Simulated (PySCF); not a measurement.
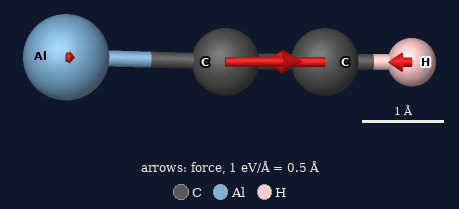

Starting geometry of C$_{2}$HAl with the computed forces as red arrows. A ball-and-stick model, seen face on.

The calculation used RKS PBE0-D4/def2-TZVP, density fitting (PySCF 2.14.0). 

Q: Is this structure relaxed? If not, where do the atoms go?

A: It isn't relaxed: the largest force vector, on a C atom, is 1.92 eV/Å. The final displacements follow the starting forces only in part (cosine between the two patterns 0.52). Over 5 geometry steps the energy falls by 0.033 eV. The largest moves after the best rigid fit, 0.030 Å, are those of Al and H atoms. By element the largest moves are Al 0.030 Å, H 0.030 Å, C 0.020 Å. Some distances before and after: C–C 1.239 → 1.216 Å, Al–C 1.984 → 1.967 Å, C–H 1.084 → 1.067 Å. Cost: 26 s on 2 threads of Arm Neoverse V1 (shared host).
